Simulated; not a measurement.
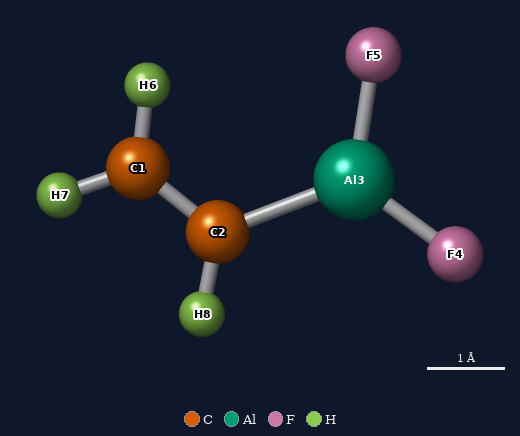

The structure as given in the input (ball-and-stick view, seen on its broad side; atoms are numbered from 1 in the order of the input). Sticks mark near contacts. Bond lengths as drawn: Al–C 1.92 Å, Al–F 1.64 Å, C–C 1.33 Å and C–H 1.09 Å.

Geometry relaxation of C2H3AlF2

The run: geometry relaxation of C2H3AlF2. Method and program: r2SCAN/def2-SVP, RKS.

The geometry comes from this level: PBE0-D4/def2-TZVP. Figures and captions count atoms from 1; the log counts them from 0 in places.

## The input
```yaml
crystal:
  periodic: [false, false, false]
  atoms:
    - {symbol: C, position_ang: [0.445300, 0.001300, 1.323800]}
    - {symbol: C, position_ang: [-0.228200, -0.569400, 0.322600]}
    - {symbol: Al, position_ang: [-0.280600, 0.251400, -1.407900]}
    - {symbol: F, position_ang: [-1.090500, -0.401900, -2.677800]}
    - {symbol: F, position_ang: [0.509600, 1.669800, -1.660300]}
    - {symbol: H, position_ang: [0.981300, 0.938700, 1.198400]}
    - {symbol: H, position_ang: [0.494600, -0.438800, 2.317600]}
    - {symbol: H, position_ang: [-0.739400, -1.508200, 0.528100]}
basis:
  gaussian:
    orbitals: def2-SVP
hamiltonian:
  xc: {name: r2SCAN}
relax: {}
```

Run on 1 thread of Arm Neoverse V1, 24 GiB of memory available, shared host.

Launch command:
```bash
dft run run.yaml --threads 1 --pin off --max-ram 3480MiB --events-out events.jsonl --progress --plain --runs-dir runs
```

## Log
```
The last accepted step is kept in runs//last_step.txt (removed where the run ends without a failure and the disk answers)
Functional definition: r2SCAN
  name "r2SCAN"
  parameter k0 = 0.174
  parameter k1 = 0.065
  parameter a1 = 4.9479
  exchange = r2scan_x(k0 = k0, k1 = k1, a1 = a1)
  correlation = r2scan_c
979 factors; their error is unknown
mean field evaluation 1: about -14135.8543 eV, gradient 6.5e1 eV
mean field evaluation 2: about -14124.3970 eV, gradient 1.0e2 eV
mean field evaluation 4: about -14144.6701 eV, gradient 6.1e0 eV
mean field evaluation 8: about -14144.7092 eV, gradient 2.0e-1 eV
mean field evaluation 16: about -14144.7093 eV, gradient 2.3e-5 eV
mean field -14144.70928687 eV, -519.8084786641 hartree, gradient 2.3e-5 eV, S^2 0.000000; 0 other end points of the search recorded, 0 dependent functions left out
the calculation of the forces begins
reference -14144.70929889 eV, -519.8084791057 hartree; 23, 23 occupied and 66, 66 virtual orbitals, 979 factors
relax step   1: F+E_penalty+E_count = -14144.70928687 eV  Δ(F+E_penalty+E_count) = +0.000e0 eV  max|allowed force component| = 5.761e-1 eV/Å  Δτ_max = 0.0000 Å  (27 SCF iters, accepted)
these checks for a lower state are left out or cut short: starts, cluster_reference, orbital_swaps, neighbouring_geometries, increment
979 factors; their error is unknown
mean field -14144.72529200 eV, -519.8090668418 hartree, gradient 5.9e-6 eV, S^2 0.000000; 0 other end points of the search recorded, 0 dependent functions left out
the calculation of the forces begins
reference -14144.72530401 eV, -519.8090672833 hartree; 23, 23 occupied and 66, 66 virtual orbitals, 979 factors
relax step   2: F+E_penalty+E_count = -14144.72529200 eV  Δ(F+E_penalty+E_count) = -1.601e-2 eV  max|allowed force component| = 2.480e-1 eV/Å  Δτ_max = 0.0160 Å  (32 SCF iters, accepted)
these checks for a lower state are left out or cut short: starts, cluster_reference, orbital_swaps, neighbouring_geometries, increment
979 factors; their error is unknown
mean field -14144.72854743 eV, -519.8091864767 hartree, gradient 6.1e-6 eV, S^2 0.000000; 0 other end points of the search recorded, 0 dependent functions left out
the calculation of the forces begins
reference -14144.72855942 eV, -519.8091869174 hartree; 23, 23 occupied and 66, 66 virtual orbitals, 979 factors
relax step   3: F+E_penalty+E_count = -14144.72854743 eV  Δ(F+E_penalty+E_count) = -3.255e-3 eV  max|allowed force component| = 3.341e-2 eV/Å  Δτ_max = 0.0130 Å  (32 SCF iters, accepted)
these checks for a lower state are left out or cut short: starts, cluster_reference, orbital_swaps, neighbouring_geometries, increment
979 factors; their error is unknown
mean field evaluation 32: about -14144.7805 eV, gradient 9.2e-4 eV
mean field -14144.72823468 eV, -519.8091749832 hartree, gradient 6.4e-6 eV, S^2 0.000000; 0 other end points of the search recorded, 0 dependent functions left out
the calculation of the forces begins
reference -14144.72824666 eV, -519.8091754236 hartree; 23, 23 occupied and 66, 66 virtual orbitals, 979 factors
relax step   4: F+E_penalty+E_count = -14144.72823468 eV  Δ(F+E_penalty+E_count) = +3.128e-4 eV  max|allowed force component| = 8.181e-2 eV/Å  Δτ_max = 0.0084 Å  (32 SCF iters, rejected (line search))
these checks for a lower state are left out or cut short: starts, cluster_reference, orbital_swaps, neighbouring_geometries, increment
979 factors; their error is unknown
mean field -14144.72868164 eV, -519.8091914087 hartree, gradient 6.1e-6 eV, S^2 0.000000; 0 other end points of the search recorded, 0 dependent functions left out
the calculation of the forces begins
reference -14144.72869362 eV, -519.8091918491 hartree; 23, 23 occupied and 66, 66 virtual orbitals, 979 factors
relax step   5: F+E_penalty+E_count = -14144.72868164 eV  Δ(F+E_penalty+E_count) = -1.342e-4 eV  max|allowed force component| = 8.688e-3 eV/Å  Δτ_max = 0.0040 Å  (32 SCF iters, accepted)
these checks for a lower state are left out or cut short: starts, cluster_reference, orbital_swaps, neighbouring_geometries, increment
979 factors; their error is unknown
mean field -14144.72879810 eV, -519.8091956886 hartree, gradient 6.4e-6 eV, S^2 0.000000; 0 other end points of the search recorded, 0 dependent functions left out
the calculation of the forces begins
reference -14144.72881007 eV, -519.8091961286 hartree; 23, 23 occupied and 66, 66 virtual orbitals, 979 factors
relax step   6: F+E_penalty+E_count = -14144.72879810 eV  Δ(F+E_penalty+E_count) = -1.165e-4 eV  max|allowed force component| = 1.570e-2 eV/Å  Δτ_max = 0.0083 Å  (32 SCF iters, accepted)
these checks for a lower state are left out or cut short: starts, cluster_reference, orbital_swaps, neighbouring_geometries, increment
979 factors; their error is unknown
mean field -14144.72886921 eV, -519.8091983021 hartree, gradient 1.1e-5 eV, S^2 0.000000; 0 other end points of the search recorded, 0 dependent functions left out
the calculation of the forces begins
reference -14144.72888118 eV, -519.8091987419 hartree; 23, 23 occupied and 66, 66 virtual orbitals, 979 factors
relax step   7: F+E_penalty+E_count = -14144.72886921 eV  Δ(F+E_penalty+E_count) = -7.112e-5 eV  max|allowed force component| = 1.603e-2 eV/Å  Δτ_max = 0.0093 Å  (31 SCF iters, accepted)
these checks for a lower state are left out or cut short: starts, cluster_reference, orbital_swaps, neighbouring_geometries, increment
979 factors; their error is unknown
mean field evaluation 64: about -14144.7289 eV, gradient 9.9e-6 eV
mean field -14144.72888408 eV, -519.8091988483 hartree, gradient 9.9e-6 eV, S^2 0.000000; 0 other end points of the search recorded, 0 dependent functions left out
the calculation of the forces begins
reference -14144.72889605 eV, -519.8091992881 hartree; 23, 23 occupied and 66, 66 virtual orbitals, 979 factors
relax step   8: F+E_penalty+E_count = -14144.72888408 eV  Δ(F+E_penalty+E_count) = -1.486e-5 eV  max|allowed force component| = 5.888e-4 eV/Å  Δτ_max = 0.0032 Å  (24 SCF iters, accepted)
```

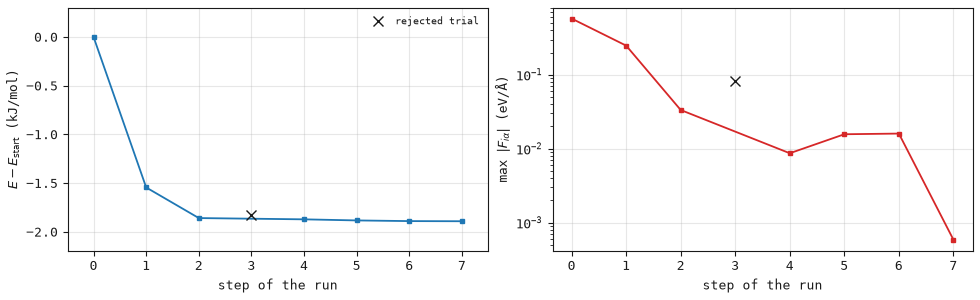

Progress of the relaxation, step by step (the first geometry is step 0 here and step 1 in the log).

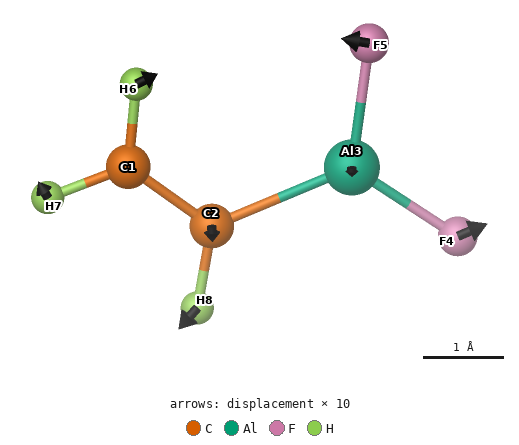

The starting structure with the displacements as black arrows, magnified 10 times (ball-and-stick view, seen at a tilt). The two geometries are laid on each other by the best rigid fit. The largest move after the best rigid fit is that of F4, 0.041 Å. By element the largest moves are F 0.041 Å, H 0.037 Å, C 0.021 Å, Al 0.013 Å. Among the contacts that change: Al3–F4 1.642 → 1.657 Å, C1–C2 1.335 → 1.347 Å, C1–H6 1.087 → 1.098 Å. The energy falls by 1.89 kJ/mol in 7 geometry steps. Largest force component: 0.58 eV/Å at the start, 0.00059 eV/Å at the end. The line search rejected the trial step at point 3 (counted from 0) and went back. (Atoms are counted from 1 in the order of the input.)

```
979 factors; their error is unknown
mean field -14144.72888408 eV, -519.8091988483 hartree, gradient 1.0e-5 eV, S^2 0.000000; 1 other end points of the search recorded, 0 dependent functions left out
the calculation of the forces begins
reference -14144.72889605 eV, -519.8091992881 hartree; 23, 23 occupied and 66, 66 virtual orbitals, 979 factors
Total energy: -14144.72889605 eV, -519.8091992881 hartree
Atom 0 at     0.446154     0.005788     1.318630 Å, force    -0.000231    -0.000278     0.000051 eV/Å
Atom 1 at    -0.239292    -0.587738     0.322297 Å, force    -0.000017     0.000020    -0.000036 eV/Å
Atom 2 at    -0.287303     0.240418    -1.407854 Å, force     0.000279    -0.000028     0.000410 eV/Å
Atom 3 at    -1.092110    -0.383750    -2.714972 Å, force    -0.000051     0.000237    -0.000589 eV/Å
Atom 4 at     0.522601     1.671707    -1.625869 Å, force    -0.000083     0.000053    -0.000093 eV/Å
Atom 5 at     0.981116     0.953256     1.171585 Å, force    -0.000133    -0.000038    -0.000371 eV/Å
Atom 6 at     0.508478    -0.421800     2.328798 Å, force     0.000129     0.000020     0.000079 eV/Å
Atom 7 at    -0.747543    -1.534982     0.551885 Å, force     0.000106     0.000014     0.000549 eV/Å
Dipole moment:     0.036854    -0.175774     0.450153 e Å
```

## Trajectory as extended XYZ (Å, eV, eV/Å), 8 frames, from step=1 to step=8
```
8
Properties=species:S:1:pos:R:3:forces:R:3 step=1 energy=-14144.70929
C     0.4453    0.0013    1.3238    0.1496   0.1168   0.2447
C    -0.2282   -0.5694    0.3226   -0.1863  -0.0019  -0.5761
Al   -0.2806    0.2514   -1.4079   -0.0073  -0.2190   0.3964
F    -1.0905   -0.4019   -2.6778   -0.2514  -0.1926  -0.4135
F     0.5096    1.6698   -1.6603    0.2480   0.4382  -0.0664
H     0.9813    0.9387    1.1984    0.1941   0.3341  -0.0366
H     0.4946   -0.4388    2.3176    0.0285  -0.1405   0.3560
H    -0.7394   -1.5082    0.5281   -0.1751  -0.3349   0.0955
8
Properties=species:S:1:pos:R:3:forces:R:3 step=2 energy=-14144.72529
C     0.4473    0.0033    1.3275    0.0163   0.0034   0.0327
C    -0.2315   -0.5735    0.3204   -0.0284   0.0243  -0.1318
Al   -0.2837    0.2491   -1.4125   -0.0023  -0.1347   0.2480
F    -1.0941   -0.3998   -2.6933   -0.1338  -0.0994  -0.2254
F     0.5126    1.6732   -1.6577    0.1365   0.2420  -0.0374
H     0.9871    0.9475    1.1990    0.0443   0.0833  -0.0165
H     0.4994   -0.4377    2.3295    0.0060  -0.0338   0.0868
H    -0.7450   -1.5192    0.5316   -0.0387  -0.0852   0.0435
8
Properties=species:S:1:pos:R:3:forces:R:3 step=3 energy=-14144.72855
C     0.4487    0.0030    1.3259   -0.0144   0.0165   0.0043
C    -0.2337   -0.5785    0.3206   -0.0035  -0.0114  -0.0069
Al   -0.2847    0.2459   -1.4124   -0.0065  -0.0222   0.0334
F    -1.0974   -0.3964   -2.7053   -0.0027   0.0031  -0.0179
F     0.5182    1.6772   -1.6496    0.0096   0.0148  -0.0023
H     0.9857    0.9516    1.1923    0.0031  -0.0106  -0.0040
H     0.5018   -0.4335    2.3330    0.0049   0.0007  -0.0101
H    -0.7465   -1.5264    0.5401    0.0095   0.0091   0.0035
8
Properties=species:S:1:pos:R:3:forces:R:3 step=4 energy=-14144.72824 accepted=F
C     0.4418    0.0075    1.3262    0.0818  -0.0410  -0.0300
C    -0.2376   -0.5794    0.3218   -0.0197   0.0008   0.0113
Al   -0.2878    0.2458   -1.4104    0.0060  -0.0080  -0.0083
F    -1.0926   -0.3958   -2.7100    0.0095   0.0164   0.0124
F     0.5183    1.6773   -1.6432   -0.0112  -0.0132   0.0038
H     0.9898    0.9489    1.1854   -0.0401   0.0103   0.0107
H     0.5068   -0.4326    2.3311   -0.0240   0.0188  -0.0031
H    -0.7465   -1.5288    0.5435   -0.0024   0.0160   0.0032
8
Properties=species:S:1:pos:R:3:forces:R:3 step=5 energy=-14144.72868
C     0.4472    0.0041    1.3250    0.0027   0.0046  -0.0029
C    -0.2349   -0.5799    0.3210   -0.0048  -0.0061  -0.0012
Al   -0.2856    0.2450   -1.4113   -0.0022  -0.0070   0.0061
F    -1.0962   -0.3945   -2.7078    0.0052   0.0087  -0.0005
F     0.5190    1.6766   -1.6457   -0.0017  -0.0037   0.0018
H     0.9857    0.9514    1.1887   -0.0026  -0.0030  -0.0020
H     0.5033   -0.4319    2.3320    0.0000   0.0025  -0.0041
H    -0.7464   -1.5278    0.5425    0.0035   0.0039   0.0028
8
Properties=species:S:1:pos:R:3:forces:R:3 step=6 energy=-14144.72880
C     0.4461    0.0053    1.3227    0.0102  -0.0030  -0.0071
C    -0.2369   -0.5830    0.3216   -0.0040  -0.0035   0.0054
Al   -0.2867    0.2429   -1.4096    0.0005   0.0056  -0.0157
F    -1.0944   -0.3900   -2.7115    0.0090   0.0093   0.0119
F     0.5204    1.6747   -1.6378   -0.0077  -0.0138   0.0044
H     0.9843    0.9519    1.1817   -0.0052   0.0015  -0.0003
H     0.5056   -0.4281    2.3306   -0.0022   0.0030   0.0003
H    -0.7465   -1.5308    0.5468   -0.0005   0.0009   0.0011
8
Properties=species:S:1:pos:R:3:forces:R:3 step=7 energy=-14144.72887
C     0.4458    0.0059    1.3198    0.0066  -0.0038  -0.0051
C    -0.2388   -0.5866    0.3222   -0.0018  -0.0019   0.0061
Al   -0.2874    0.2408   -1.4081    0.0007   0.0072  -0.0160
F    -1.0926   -0.3848   -2.7148    0.0055   0.0041   0.0105
F     0.5221    1.6723   -1.6290   -0.0052  -0.0094   0.0035
H     0.9820    0.9529    1.1740   -0.0034   0.0014   0.0005
H     0.5079   -0.4234    2.3292   -0.0016   0.0019   0.0011
H    -0.7470   -1.5341    0.5511   -0.0008   0.0006  -0.0004
8
Properties=species:S:1:pos:R:3:forces:R:3 step=8 energy=-14144.72888
C     0.4462    0.0058    1.3186   -0.0002  -0.0003   0.0001
C    -0.2393   -0.5877    0.3223    0.0000   0.0000   0.0000
Al   -0.2873    0.2404   -1.4079    0.0003   0.0000   0.0004
F    -1.0921   -0.3837   -2.7150   -0.0001   0.0002  -0.0006
F     0.5226    1.6717   -1.6259   -0.0001   0.0001  -0.0001
H     0.9811    0.9533    1.1716   -0.0001   0.0000  -0.0004
H     0.5085   -0.4218    2.3288    0.0001   0.0000   0.0001
H    -0.7475   -1.5350    0.5519    0.0001   0.0000   0.0005
```

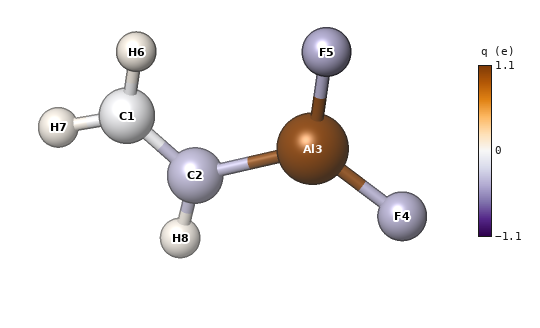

Mulliken charges, as the colour of each atom (ball-and-stick view, seen at a tilt; atoms are numbered from 1 in the order of the input). By element: C −0.40 to −0.04, Al +1.06, F −0.41 and H +0.06 to +0.07 e.

## Results in brief

```json
{"quantity": "outcome", "value": "converged"}
{"quantity": "total energy", "value": "−519.809199 hartree"}
{"quantity": "basis functions", "value": "89"}
{"quantity": "largest force", "value": "0.001 eV/Å"}
{"quantity": "SCF solution under orbital rotations", "value": "stable"}
{"quantity": "dipole moment", "value": "2.33 D"}
{"quantity": "wall time", "value": "52 s"}
{"quantity": "peak memory", "value": "0.14 GiB"}
```
